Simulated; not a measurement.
# Si3SnSe4: one candidate of a structure search, part 3 of 3

The task: take a trial cell of Si3SnSe4 to zero force and stress.

DFT PBE, scalar-relativistic, plane waves, PAW. The steps go on from the part before.

### 4 Relaxation on the finer mesh

The end of the coarse run is made exact in the group found at a tolerance of 0.06 Å and reduced to its primitive cell.

input.yaml reads:

```yaml
crystal:
  lattice:
    - [5.5642141796, 0.0, 0.0]
    - [0.0, 5.5642141796, 0.0]
    - [0.0, 0.0, 5.5642141796]
  atoms:
    - { symbol: Si, position: [0.0, 0.5, 0.5] }
    - { symbol: Si, position: [0.5, 0.0, 0.5] }
    - { symbol: Si, position: [0.5, 0.5, 0.0] }
    - { symbol: Sn, position: [0.5, 0.5, 0.5] }
    - { symbol: Se, position: [0.5, 0.0, 0.0] }
    - { symbol: Se, position: [0.0, 0.5, 0.0] }
    - { symbol: Se, position: [0.0, 0.0, 0.5] }
    - { symbol: Se, position: [0.0, 0.0, 0.0] }
basis:
  ecutwfc: 420
kpoints:
  mp_grid: { grid: [8, 8, 8] }
hamiltonian:
  xc: pbe
scf:
  occupations: { method: gaussian, width: 0.1 }
output:
  forces: true
  stress: true
  eigenvalues: true
  write_density: true
  write_potential: true
  elf: true
  volumetric_format: npy
relax:
  adjacent_minimum: "off"
  f_tol: 0.01
  max_steps: 80
  cell: { stress_tol: 0.05 }
```

On the command line:

```console
$ dft run input.yaml --threads 1 --pin off --max-ram 2048MiB --backend cpu --events-out ev --progress --plain --runs-dir out
```

The program printed:

```text
Warning: RAYON_NUM_THREADS=1 ignored (pool sized by the plan → 1); use --threads N
[... 10 set-up lines as earlier in the session ...]
Crystal: 8 atoms, lattice volume = 172.271 Å³
Basis set: ecut = 420 eV, 3407 PW (Γ), exchange–correlation on 80×80×80 points (8 copies of the dense FFT grid, shifted against one another)
Bands: 54, of which v1, the nominal top of the filled ones, is band 45 counted from 1 (44 counted from 0)
[... 1 set-up line as earlier in the session ...]
Space group: Pm-3m (ITA 221), of the structure as read, at distance tolerance 5.6e-5 Å
k-points: 35 of 512
[... 10 set-up lines as earlier in the session ...]
SCF iter   1: F=—  HF=-29806.623749 eV  |F-HF|=—  |Δ(HF+E_count)|=         —  Δρ=1.93e-3  dr2=1.20e-2  ethr=1.77e-3  ⟨swp⟩=7.3  Hψ=7494  notcnv=0
preconditioner: auto → Kerker (q_TF=auto, 2.448 Å⁻¹)  [metal: Δε(μ)=0.073 eV  Ē_g=8.423 eV  σ=0.100 eV  W_gap=0.37  n_scr=32 (ndim 8)  ℏωp=17.9 eV  f_vac=0.000  D(μ)=1.95/eV (n_scr^D=6)]
SCF iter   2: F=—  HF=-29806.620688 eV  |F-HF|=—  |Δ(HF+E_count)|=   3.06e-3  Δρ=1.17e-3  dr2=5.25e-3  ethr=1.34e-5  ⟨swp⟩=2.0  Hψ=3054  notcnv=0  defer=1
SCF iter   3: F=—  HF=-29806.619957 eV  |F-HF|=—  |Δ(HF+E_count)|=   7.31e-4  Δρ=5.34e-4  dr2=1.08e-3  ethr=5.83e-6  ⟨swp⟩=2.0  Hψ=2674  notcnv=0  defer=1
SCF iter   4: F=—  HF=-29806.619560 eV  |F-HF|=—  |Δ(HF+E_count)|=   3.97e-4  Δρ=2.56e-4  dr2=2.41e-4  ethr=1.20e-6  ⟨swp⟩=2.0  Hψ=3369  notcnv=0  defer=1
SCF iter   5: F=—  HF=-29806.619513 eV  |F-HF|=—  |Δ(HF+E_count)|=   4.68e-5  Δρ=8.58e-5  dr2=2.22e-5  ethr=2.67e-7  ⟨swp⟩=2.0  Hψ=2679  notcnv=0  defer=1
SCF iter   6: F=—  HF=-29806.619494 eV  |F-HF|=—  |Δ(HF+E_count)|=   1.93e-5  Δρ=4.59e-5  dr2=4.35e-6  ethr=2.47e-8  ⟨swp⟩=2.0  Hψ=3388  notcnv=0  defer=1
SCF iter   7: F=—  HF=-29806.619493 eV  |F-HF|=—  |Δ(HF+E_count)|=   1.36e-6  Δρ=1.15e-5  dr2=2.54e-7  ethr=4.83e-9  ⟨swp⟩=2.0  Hψ=3372  notcnv=0  defer=1
SCF iter   8: F=-29806.619493 eV  HF=-29806.619493 eV  |F-HF|=2.08e-8  |Δ(HF+E_count)|=   1.25e-8  Δρ=2.06e-6  dr2=1.38e-8  ethr=1.11e-10  ⟨swp⟩=13.1  Hψ=14115  notcnv=0
SCF 1 converged in 8 iterations: F = -29806.619493 eV  dr2 = 1.38e-8
relax step   1: F+E_penalty+E_count = -29806.61949269 eV  Δ(F+E_penalty+E_count) = +0.000e0 eV  max|allowed force component| = 1.330e-28 eV/Å  Δτ_max = 0.0000 Å  P = -0.664 GPa  Ω = 172.271 Å³  (8 SCF iters, dr2 threshold 1.00e-7 eV, accepted)
Crystal: 8 atoms, lattice volume = 169.156 Å³
Basis set: ecut = 420 eV, 3287 PW (Γ), exchange–correlation on 80×80×80 points (8 copies of the dense FFT grid, shifted against one another)
[... 2 set-up lines as earlier in the session ...]
iter 1 solved again at ethr=1.02e-5 eV; its pass at ethr=3.10e-3 eV (dr2=9.22e-3 eV) is discarded
SCF iter   1: F=—  HF=-29806.623450 eV  |F-HF|=—  |Δ(HF+E_count)|=         —  Δρ=1.10e-3  dr2=9.10e-3  ethr=1.02e-5  ⟨swp⟩=2.0  Hψ=8392  notcnv=0
preconditioner: auto → Kerker (q_TF=auto, 2.456 Å⁻¹)  [metal: Δε(μ)=0.096 eV  Ē_g=8.516 eV  σ=0.100 eV  W_gap=0.47  n_scr=32 (ndim 8)  ℏωp=18.1 eV  f_vac=0.000  D(μ)=1.88/eV (n_scr^D=6)]
SCF iter   2: F=—  HF=-29806.622139 eV  |F-HF|=—  |Δ(HF+E_count)|=   1.31e-3  Δρ=6.96e-4  dr2=4.36e-3  ethr=1.01e-5  ⟨swp⟩=1.0  Hψ=1890  notcnv=0
SCF iter   3: F=—  HF=-29806.620982 eV  |F-HF|=—  |Δ(HF+E_count)|=   1.16e-3  Δρ=2.28e-4  dr2=3.59e-4  ethr=4.84e-6  ⟨swp⟩=2.0  Hψ=2295  notcnv=0
SCF iter   4: F=—  HF=-29806.620895 eV  |F-HF|=—  |Δ(HF+E_count)|=   8.73e-5  Δρ=1.20e-4  dr2=4.12e-5  ethr=3.99e-7  ⟨swp⟩=2.0  Hψ=3292  notcnv=0
SCF iter   5: F=—  HF=-29806.620886 eV  |F-HF|=—  |Δ(HF+E_count)|=   8.92e-6  Δρ=4.62e-5  dr2=3.58e-6  ethr=4.57e-8  ⟨swp⟩=2.0  Hψ=3294  notcnv=0
SCF iter   6: F=-29806.620887 eV  HF=-29806.620887 eV  |F-HF|=2.74e-8  |Δ(HF+E_count)|=   1.50e-6  Δρ=1.15e-5  dr2=2.13e-7  ethr=8.89e-10  ⟨swp⟩=11.8  Hψ=16330  notcnv=0
SCF 2 converged in 6 iterations: F = -29806.620887 eV  dr2 = 2.13e-7
relax step   2: F+E_penalty+E_count = -29806.62088741 eV  Δ(F+E_penalty+E_count) = -1.395e-3 eV  max|allowed force component| = 1.094e-29 eV/Å  Δτ_max = 0.0000 Å  P = +0.576 GPa  Ω = 169.156 Å³  energy of the carried Pulay correction = +3.646e-4 eV  (6 SCF iters, dr2 threshold 8.00e-7 eV, accepted)
Crystal: 8 atoms, lattice volume = 170.589 Å³
iter 1 solved again at ethr=2.21e-6 eV; its pass at ethr=3.10e-3 eV (dr2=1.99e-3 eV) is discarded
SCF iter   1: F=—  HF=-29806.623805 eV  |F-HF|=—  |Δ(HF+E_count)|=         —  Δρ=5.13e-4  dr2=1.96e-3  ethr=2.21e-6  ⟨swp⟩=2.0  Hψ=8256  notcnv=0
preconditioner: auto → Resta (q_TF=auto, 2.452 Å⁻¹)  ε∞=5.5  [insulator: Δε(μ)=0.108 eV  Ē_g=8.484 eV  σ=0.100 eV  W_gap=0.51  n_scr=32 (ndim 8)  ℏωp=18.0 eV  f_vac=0.000  D(μ)=1.90/eV (n_scr^D=6)  ε∞_Penn≈5.5]
SCF iter   2: F=—  HF=-29806.623376 eV  |F-HF|=—  |Δ(HF+E_count)|=   4.29e-4  Δρ=2.44e-4  dr2=4.73e-4  ethr=2.18e-6  ⟨swp⟩=1.9  Hψ=2011  notcnv=0
SCF iter   3: F=—  HF=-29806.623247 eV  |F-HF|=—  |Δ(HF+E_count)|=   1.29e-4  Δρ=7.79e-5  dr2=1.94e-5  ethr=5.26e-7  ⟨swp⟩=2.0  Hψ=2350  notcnv=0
SCF iter   4: F=—  HF=-29806.623244 eV  |F-HF|=—  |Δ(HF+E_count)|=   3.03e-6  Δρ=3.47e-5  dr2=3.06e-6  ethr=2.16e-8  ⟨swp⟩=2.0  Hψ=3296  notcnv=0
SCF iter   5: F=-29806.623244 eV  HF=-29806.623244 eV  |F-HF|=1.34e-7  |Δ(HF+E_count)|=   6.35e-8  Δρ=1.13e-5  dr2=2.32e-7  ethr=8.89e-10  ⟨swp⟩=11.4  Hψ=16770  notcnv=0
SCF 3 converged in 5 iterations: F = -29806.623244 eV  dr2 = 2.32e-7
relax step   3: F+E_penalty+E_count = -29806.62324439 eV  Δ(F+E_penalty+E_count) = -2.357e-3 eV  max|allowed force component| = 2.412e-29 eV/Å  Δτ_max = 0.0000 Å  P = -0.008 GPa  Ω = 170.589 Å³  energy of the carried Pulay correction = +1.960e-4 eV  (5 SCF iters, dr2 threshold 8.00e-7 eV, accepted)
[... 1 set-up line as earlier in the session ...]
iter 1 solved again at ethr=2.14e-7 eV; its pass at ethr=3.10e-3 eV (dr2=1.93e-4 eV) is discarded
SCF iter   1: F=—  HF=-29806.623054 eV  |F-HF|=—  |Δ(HF+E_count)|=         —  Δρ=1.29e-5  dr2=2.41e-7  ethr=2.14e-7  ⟨swp⟩=3.1  Hψ=11838  notcnv=0
preconditioner: auto → Kerker (q_TF=auto, 2.452 Å⁻¹)  [metal: Δε(μ)=0.102 eV  Ē_g=8.480 eV  σ=0.100 eV  W_gap=0.49  n_scr=32 (ndim 8)  ℏωp=18.0 eV  f_vac=0.000  D(μ)=1.89/eV (n_scr^D=6)]
SCF iter   2: F=—  HF=-29806.623051 eV  |F-HF|=—  |Δ(HF+E_count)|=   3.02e-6  Δρ=8.50e-6  dr2=1.27e-7  ethr=2.68e-10  ⟨swp⟩=2.5  Hψ=3533  notcnv=0
SCF iter   3: F=—  HF=-29806.623051 eV  |F-HF|=—  |Δ(HF+E_count)|=   9.28e-8  Δρ=3.55e-6  dr2=3.15e-8  ethr=1.42e-10  ⟨swp⟩=2.0  Hψ=2512  notcnv=0
SCF iter   4: F=—  HF=-29806.623051 eV  |F-HF|=—  |Δ(HF+E_count)|=   2.33e-8  Δρ=9.91e-7  dr2=2.92e-9  ethr=3.50e-11  ⟨swp⟩=2.0  Hψ=3289  notcnv=0
SCF iter   5: F=—  HF=-29806.623051 eV  |F-HF|=—  |Δ(HF+E_count)|=  5.31e-10  Δρ=2.91e-7  dr2=5.28e-10  ethr=3.24e-12  ⟨swp⟩=3.0  Hψ=3581  notcnv=0
SCF iter   6: F=—  HF=-29806.623051 eV  |F-HF|=—  |Δ(HF+E_count)|=  1.31e-10  Δρ=1.08e-7  dr2=8.36e-11  ethr=1.00e-12  ⟨swp⟩=2.0  Hψ=2693  notcnv=0
SCF iter   7: F=-29806.623051 eV  HF=-29806.623051 eV  |F-HF|=1.09e-11  |Δ(HF+E_count)|=  2.91e-11  Δρ=4.80e-8  dr2=7.05e-12  ethr=1.00e-12  ⟨swp⟩=6.3  Hψ=9085  notcnv=0
SCF 4 converged in 7 iterations: F = -29806.623051 eV  dr2 = 7.05e-12
relax step   4: F+E_penalty+E_count = -29806.62305097 eV  Δ(F+E_penalty+E_count) = +1.934e-4 eV  max|allowed force component| = 1.654e-29 eV/Å  Δτ_max = 0.0000 Å  P = -0.008 GPa  Ω = 170.589 Å³  stress off target by 8.28e-3 GPa  SCF on the basis re-selected at this cell (its energy is not comparable with the rows above)  (7 SCF iters)
basis re-selected at this cell: Δ(F+E_penalty+E_count) = +1.934e-4 eV, ΔP = -0.000 GPa vs the last step (what re-selecting the basis moved, of the pressure what is left beyond the Pulay correction that the steps carried, after the strain that the cell walked since its last selection, with what the two solves' SCF thresholds leave and, on support functions, any second-order correction that the steps lacked; it is no measure of the basis error at this ecutwfc). This SCF's stress stands 8.28e-3 GPa from its target on what of the cell is left free (relax.cell.stress_tol is 5.00e-2 GPa) and its largest allowed force component is 1.65e-29 eV/Å (relax.f_tol is 1.00e-2 eV/Å): within both
SCF converged after 7 iterations
Free energy (F): -29806.623051 eV
Harris-Foulkes:  -29806.623051 eV  (|F-HF|=1.09e-11)
Internal energy: -29806.613598 eV  (E = F + TS)
E sigma→0 (E₀):  -29806.618325 eV
Entropy (-TS):   -0.009453 eV (-1.182 meV/atom)
Fermi energy:    9.596570 eV
--- Per-component energies (eV) ---
  E_band       = -1539.774650
  E_kinetic    = 770.235177
  E_local      = -11249.984111  (includes V_loc(G=0)·N_el)
  E_nonlocal   = -2331.795935
  E_hartree    = 5695.318700
  E_xc         = -961.884635
  E_vxc        = -625.016998  (∫ρ·V_xc dr)
  E_paw        = -13322.156749  (= ΣΔE_a)
  E_vpaw       = 506.152309  (= ΣTr[D̂ρ^β])
  E_aug_tail   = -0.002497  (compensation charges beyond the density's cutoff)
  E_ewald      = -8406.343548
  E_smearing   = -0.009453  (= −TS)
  E_closure    = -0.000000  (closes the sum)
  Σ components = -29806.623051   (vs F -29806.623051, Δ=0.00e0)
--- Forces (eV/Å), atoms counted from 1 ---
  atom   1  Si     0.00000000    -0.00000000    -0.00000000
  atom   2  Si     0.00000000     0.00000000     0.00000000
  atom   3  Si    -0.00000000     0.00000000     0.00000000
  atom   4  Sn    -0.00000000    -0.00000000     0.00000000
  atom   5  Se    -0.00000000     0.00000000     0.00000000
  atom   6  Se    -0.00000000     0.00000000    -0.00000000
  atom   7  Se     0.00000000    -0.00000000    -0.00000000
  atom   8  Se     0.00000000     0.00000000    -0.00000000
  max |Σ_I F_I| component: 1.92e-29 eV/Å
--- Stress (GPa, compression-positive) ---
       -0.008280      -0.000000       0.000000
       -0.000000      -0.008280       0.000000
        0.000000       0.000000      -0.008280
  P = ⅓ Tr σ = -0.0083 GPa (-0.083 kbar)
--- Band table (eV; the first three rows and the last of 35) ---
  k-point 0: bands = ["-39.1462", "-39.1462", "-39.1456", "-39.1456", "-39.1456", "-38.9663", "-38.9640", "-38.9640", "-38.9433", "-38.9433", "-38.9433", "-38.9429", "-38.9429", "-38.9429", "-38.8730", "-38.8730", "-38.8726", "-38.8718", "-38.8718", "-38.8718", "-11.7279", "-11.7279", "-11.6802", "-11.6802", "-11.6802", "-6.0889", "-3.8152", "-3.8152", "-2.4191", "0.8317", "2.7114", "2.7114", "2.7114", "3.3708", "3.3708", "5.2038", "5.2038", "5.2038", "5.2255", "5.2255", "5.2255", "7.6550", "8.0865", "8.0865", "8.0865", "11.8946", "11.8946", "11.8946", "12.0426", "12.0426", "12.0426", "14.8882", "14.8882", "14.8882"]
  k-point 1: bands = ["-39.1462", "-39.1460", "-39.1456", "-39.1455", "-39.1455", "-38.9663", "-38.9642", "-38.9640", "-38.9433", "-38.9433", "-38.9433", "-38.9429", "-38.9429", "-38.9429", "-38.8729", "-38.8729", "-38.8726", "-38.8718", "-38.8718", "-38.8718", "-11.7279", "-11.7274", "-11.6803", "-11.6803", "-11.6802", "-6.0438", "-3.8771", "-3.8041", "-2.4648", "0.7347", "2.7636", "2.7636", "2.7994", "3.0559", "3.4491", "5.0873", "5.0873", "5.2580", "5.2580", "5.6515", "5.6982", "6.8408", "7.9596", "7.9596", "9.0734", "11.3698", "11.9623", "12.0630", "12.0630", "12.1844", "12.1844", "14.1458", "14.3805", "14.7158"]
  k-point 2: bands = ["-39.1462", "-39.1456", "-39.1455", "-39.1455", "-39.1455", "-38.9663", "-38.9647", "-38.9640", "-38.9433", "-38.9433", "-38.9433", "-38.9430", "-38.9430", "-38.9429", "-38.8729", "-38.8729", "-38.8727", "-38.8718", "-38.8718", "-38.8718", "-11.7278", "-11.7261", "-11.6804", "-11.6804", "-11.6802", "-5.9197", "-4.0621", "-3.7768", "-2.5297", "0.4935", "2.5603", "2.8095", "2.9109", "2.9109", "4.0812", "4.7734", "4.7734", "5.3734", "5.3734", "6.0623", "6.6392", "6.7279", "7.6623", "7.6623", "9.8644", "10.4569", "12.1172", "12.1172", "12.1643", "12.7237", "12.9484", "12.9619", "12.9619", "14.1412"]
  k-point 34: bands = ["-39.1454", "-39.1454", "-39.1454", "-39.1443", "-39.1443", "-38.9661", "-38.9661", "-38.9661", "-38.9432", "-38.9432", "-38.9432", "-38.9431", "-38.9431", "-38.9431", "-38.8728", "-38.8728", "-38.8728", "-38.8719", "-38.8717", "-38.8717", "-11.7225", "-11.7225", "-11.6811", "-11.6811", "-11.6811", "-4.3814", "-4.1785", "-4.1785", "-4.1785", "0.6786", "0.6786", "0.6786", "1.2056", "7.1408", "7.1408", "7.1408", "7.1892", "7.1892", "7.2841", "7.2841", "7.2841", "7.4848", "8.7857", "8.7857", "8.7857", "9.7391", "9.7391", "9.7391", "10.0565", "10.0565", "10.0565", "10.3455", "10.3455", "11.8972"]
--- Relaxed structure (3 steps of the walk, 3 accepted, 1 SCFs on fresh bases) ---
  F+E_penalty+E_count = -29806.62305097 eV   max|allowed force component| = 1.654e-29 eV/Å   (the final SCF, on the basis selected at the relaxed cell)
  cell:  # Å, volume = 170.5891 Å³
    - [5.546050115820154, 1.925929944387236e-34, 2.5679065925163143e-34]
    - [-7.0617431294198645e-34, 5.546050115820154, 3.209883240645393e-35]
    - [2.5679065925163143e-34, 3.209883240645393e-35, 5.546050115820154]
  atoms:
    - { symbol: Si, position: [-2.669904851852397e-45, 0.5, 0.5] }
    - { symbol: Si, position: [0.5, 2.4010982230466497e-46, 0.5] }
    - { symbol: Si, position: [0.5, 0.5, 2.2560806917888223e-46] }
    - { symbol: Sn, position: [0.5, 0.5, 0.5] }
    - { symbol: Se, position: [0.5, 3.8765779355177206e-47, -1.573991137773294e-47] }
    - { symbol: Se, position: [-5.502474163961005e-46, 0.5, 1.5740245473321702e-47] }
    - { symbol: Se, position: [-5.1352095651472364e-46, -5.530785424152657e-47, 0.5] }
    - { symbol: Se, position: [-3.8235267929533365e-46, -1.3634482167115773e-46, -1.5215406791855473e-46] }
```

Wall time 1.7 min (1 thread of AMD EPYC 7R43 (Zen 3), shared host); peak memory 0.63 GiB.

The steps of the relaxation:

```
step  E - E(step 1) (eV/cell)  largest force component (eV/Å)  pressure (GPa)  volume (Å³)
   1                   0.0000                          0.0000           -0.66       172.27
   2                  -0.0014                          0.0000            0.58       169.16
   3                  -0.0038                          0.0000           -0.01       170.59
   4                  -0.0036                          0.0000           -0.01       170.59
```

Step 1 is the start. Step 4 repeats the geometry before it on a plane-wave basis chosen anew for that cell, so its energy need not be comparable with the rows above.

|  | before | after | change |
| --- | --- | --- | --- |
| a (Å) | 5.564 | 5.546 | -0.3 % |
| b (Å) | 5.564 | 5.546 | -0.3 % |
| c (Å) | 5.564 | 5.546 | -0.3 % |
| volume (Å³/atom) | 21.53 | 21.32 | -1.0 % |
| shortest distance (Å) | 2.782 | 2.773 | -0.3 % |
| space group (0.01 Å) | Pm-3m | Pm-3m | same |

Forces and stress were held to the start's 48 operations: a distortion of lower symmetry was not tested.

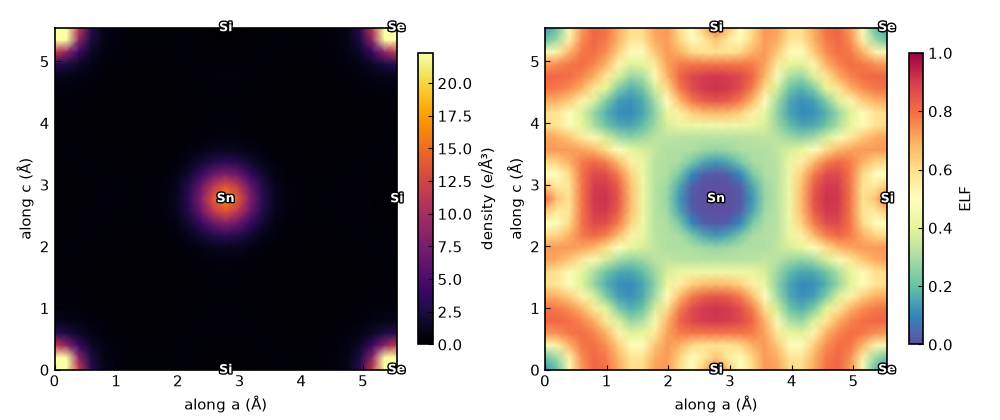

Density (left) and ELF (right) in a lattice plane of the grid's cell (edges 5.55 and 5.55 Å, at 0.500 of the third edge), which holds Si and Sn and Se. Only atoms in the plane are labelled; the density scale stops at 22.31 e/Å³. Both are smooth fields of the valence electrons: close to the nuclei they are not physical.

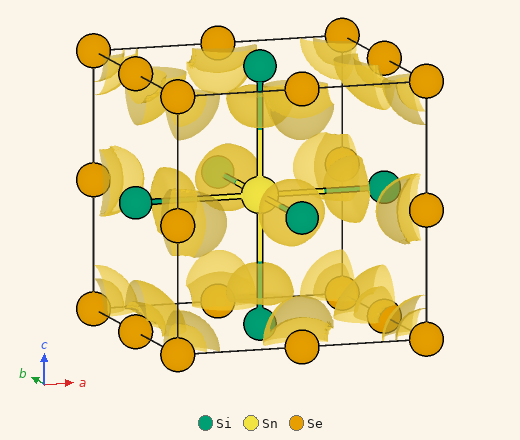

Surface of ELF = 0.75, drawn in one cell.

Outside the cores ELF peaks at 0.92 on the Si–Sn line, 1.0 Å from Si; 0.81 in the shell around Se, 0.8 Å from Se; 0.73 in the shell around Si, 0.8 Å from Si.

### 5 A further run, with the input changed

input.yaml reads:

```yaml
crystal:
  lattice:
    - [5.5460501158, 0.0, 0.0]
    - [0.0, 5.5460501158, 0.0]
    - [0.0, 0.0, 5.5460501158]
  atoms:
    - { symbol: Si, position: [0.0, 0.5, 0.5] }
    - { symbol: Si, position: [0.5, 0.0, 0.5] }
    - { symbol: Si, position: [0.5, 0.5, 0.0] }
    - { symbol: Sn, position: [0.5, 0.5, 0.5] }
    - { symbol: Se, position: [0.5, 0.0, 0.0] }
    - { symbol: Se, position: [0.0, 0.5, 0.0] }
    - { symbol: Se, position: [0.0, 0.0, 0.5] }
    - { symbol: Se, position: [0.0, 0.0, 0.0] }
basis:
  ecutwfc: 420
kpoints:
  mp_grid: { grid: [8, 8, 8] }
hamiltonian:
  xc: pbe
scf:
  occupations: { method: gaussian, width: 0.1 }
  convergence: { dr2_threshold: 0.0001 }
  mixing: { preconditioner: ldos }
output:
  forces: true
  eigenvalues: true
  stress: true
```

On the command line:

```console
$ dft run input.yaml --threads 1 --pin off --max-ram 2048MiB --backend cpu --events-out ev --progress --plain --runs-dir out
```

The program printed, shortened:

```text
Warning: scf.convergence.dr2_threshold = 1e-4 eV is looser than this run's default, which is 1e-7 eV or tighter. The error in the forces grows as the threshold's square root, so leave the key out unless less accurate forces are enough
Warning: output.stress: scf.convergence.dr2_threshold = 1e-4 eV is looser than the 8e-10 eV advised for a printed stress (1e-10 eV for each atom of the cell: 8). What an SCF threshold leaves in a stress goes as its square root, and in the free energy as the threshold itself, and one [...]
Warning: RAYON_NUM_THREADS=1 ignored (pool sized by the plan → 1); use --threads N
[...]
[... 1 set-up line as earlier in the session ...]
[...]
Fermi energy:    9.596535 eV
[...]
--- Forces (eV/Å), atoms counted from 1 ---
  atom   1  Si     0.00000000     0.00000000    -0.00000000
  atom   2  Si    -0.00000000    -0.00000000    -0.00000000
  atom   3  Si    -0.00000000     0.00000000    -0.00000000
  atom   4  Sn     0.00000000    -0.00000000    -0.00000000
  atom   5  Se    -0.00000000    -0.00000000    -0.00000000
  atom   6  Se     0.00000000     0.00000000     0.00000000
  atom   7  Se     0.00000000     0.00000000     0.00000000
  atom   8  Se    -0.00000000     0.00000000    -0.00000000
[...]
--- Stress (GPa, compression-positive) ---
       -0.008220       0.000000       0.000000
        0.000000      -0.008220       0.000000
        0.000000       0.000000      -0.008220
  P = ⅓ Tr σ = -0.0082 GPa (-0.082 kbar)
--- Band table (eV; the first three rows and the last of 35) ---
[...]
```

Wall time 25 s (1 thread of AMD EPYC 7R43 (Zen 3), shared host); peak memory 0.6 GiB.

### 6 A look at that input

This run ends as converged, with warnings (force scf threshold loose, stress scf threshold loose). Its log warns: «scf.convergence.dr2_threshold = 1e-4 eV is looser than this run's default, which is 1e-7 eV or tighter. The error in the forces grows as the threshold's square root ...»

The threshold asked is loose, but the program put off the close and ended at dr2 = 4.6e-8, so little accuracy was lost here.

The way back: delete scf.convergence.dr2_threshold (the default then holds).

| run | ending | energy change | pressure (GPa) | gap (eV) | force (eV/Å) | cycles | time |
| --- | --- | --- | --- | --- | --- | --- | --- |
| step 4 | converged | 0 | 0.0 | 0.00 | 0.00 | - | 1.7 min |
| altered | converged | 0.0 meV/atom | 0.0 | 0.00 | 0.00 | 6 | 25 s |

The changed convergence setting and mixing doesn't alter the result here (within 0.5 meV/atom).

### 7 Outcome

The summary covers parts 1 to 3. Changes of volume or cell count from the first structure of part 1.

| quantity | value |
| --- | --- |
| symmetry at the end (tolerance 0.05 Å) | space group Pm-3m (No. 221) |
| conventional cell | a = 5.546 Å, b = 5.546 Å, c = 5.546 Å, α = 90.00°, β = 90.00°, γ = 90.00° |
| volume | 21.32 Å³/atom |
| energy over the elements, grey Sn | +0.17 eV/atom |
| gap on the mesh | none (metal) |

**Reading.** The space group Pm-3m (No. 221) is kept, and the volume per atom grows by 22.1 % from the first guess. With a positive formation energy it can't be a ground state. No finished test with a distortion of lower symmetry is shown, so the end may be a saddle point.
